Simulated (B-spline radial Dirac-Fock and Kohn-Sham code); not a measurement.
Atomic Md, M5 (3d5/2) edge at 4616.0 eV (a computed orbital energy). Method: the first Born approximation on oscillator strengths in a Dirac–Hartree–Slater potential with a Latter tail, continuum alone (no white lines or fine structure) (computed with a B-spline radial atomic code).

Predict the main features of the following plot. Energy-differential cross section of an inner-shell edge in electron energy loss, for the beam voltage and collection angle in the key.

The spectrum shows a delayed maximum about 65 eV above the edge: 0.011 b/eV just above threshold, 0.14 b/eV at most and 0.11 b/eV 300 eV higher, for 300 kV, 10 mrad. Integrated over the first 100 eV that is 12.5 b. For 80 kV, 20 mrad the peak is 0.13 b/eV.

Here it is:

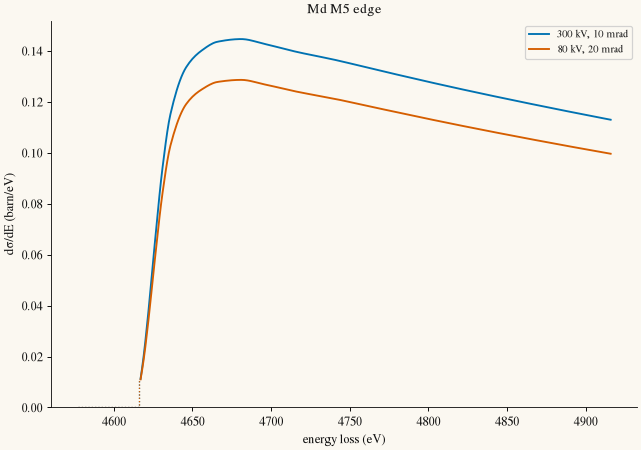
